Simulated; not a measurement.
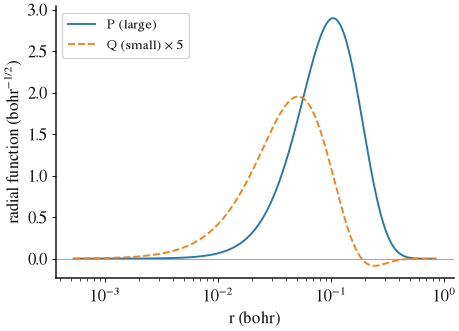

The Am⁶⁶⁺ ion; electrons: [Ar] 3d10 4s1. Level of theory: Dirac Kohn-Sham, PBE, spin-unpolarised, spherical densities, finite nucleus. Computed with the in-house radial solver.

```
Z 95
configuration [Ar] 3d10 4s1
relativity Dirac
functional pbe,pbe
spin unpolarised
j_filling energy
nucleus finite rms 5.9048 fm
c 137.035999084
```

The plot shows the large and small radial components of one occupied spinor.

Question: Which spinor (n, l, j) is it?

Answer: It is 3d3/2. The spinor has κ = 2: the large component has l = 2 and 0 radial nodes, the small one has l = 1. The small component carries 1.0 % of the norm; ⟨r⟩ = 0.125 bohr and the eigenvalue is −8077 eV. The nodes of P give n − l − 1 and its extent picks the shell; Q has as many nodes as P for κ < 0 and one more for κ > 0.

The run behind this took 0.06 s of wall time on one thread (processor not recorded).
